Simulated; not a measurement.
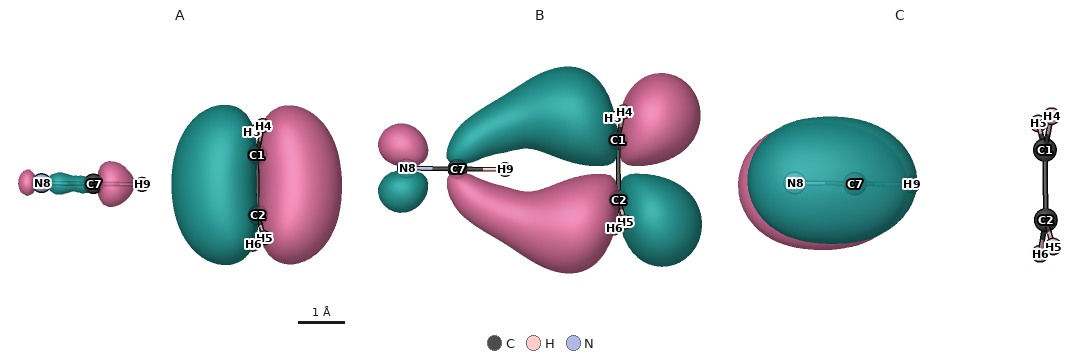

Figure. C$_{2}$H$_{4}$···HCN (SMILES C=C.C#N). Three frontier orbitals at ±0.08 Å⁻³ᐟ² (teal and pink are the two phases), in no order.

Geometry: PBE0-D4/def2-TZVP.

These are results of RKS PBE0-D4/def2-TZVPPD, not measurements.

```json
{"atom": "C", "x (Å)": "0.2528", "y (Å)": "0.7638", "z (Å)": "-1.1178"}
{"atom": "C", "x (Å)": "-0.3203", "y (Å)": "-0.4192", "z (Å)": "-1.2839"}
{"atom": "H", "x (Å)": "-0.3335", "y (Å)": "1.6655", "z (Å)": "-0.9750"}
{"atom": "H", "x (Å)": "1.3313", "y (Å)": "0.8808", "z (Å)": "-1.1299"}
{"atom": "H", "x (Å)": "0.2657", "y (Å)": "-1.3191", "z (Å)": "-1.4385"}
{"atom": "H", "x (Å)": "-1.3991", "y (Å)": "-0.5343", "z (Å)": "-1.2846"}
{"atom": "C", "x (Å)": "0.0668", "y (Å)": "-0.3428", "z (Å)": "2.3862"}
{"atom": "N", "x (Å)": "0.1024", "y (Å)": "-0.4998", "z (Å)": "3.5210"}
{"atom": "H", "x (Å)": "0.0337", "y (Å)": "-0.1950", "z (Å)": "1.3224"}
```

> Order the three orbitals by energy and name them.

C is the HOMO−1 (−10.17 eV). Its weight (Hirshfeld) is mainly on N8 (about 55 %) and C7 (about 45 %); π-bonding across N8–C7. A is the HOMO (−8.63 eV). Its weight (Hirshfeld) is mainly on C1 (about 40 %) and C2 (about 40 %); π-bonding across C1–C2. B is the LUMO (−0.79 eV). It lies mainly on C1 (about 30 %), C2 (about 30 %) and C7 (about 5 %); π-antibonding (π*) across C1–C2.

> What is the HOMO–LUMO gap?

7.84 eV between the orbital energies.

Time and hardware: the PBE0-D4/def2-TZVPPD run behind this (9 atoms in its input) took 2.8 s on 4 threads of Arm Neoverse V1. Command: `dft run in.yaml --threads 4 --pin off --events-out ev --progress --plain --max-ram 9574MiB`. The host was shared with other jobs. The program was a development build.
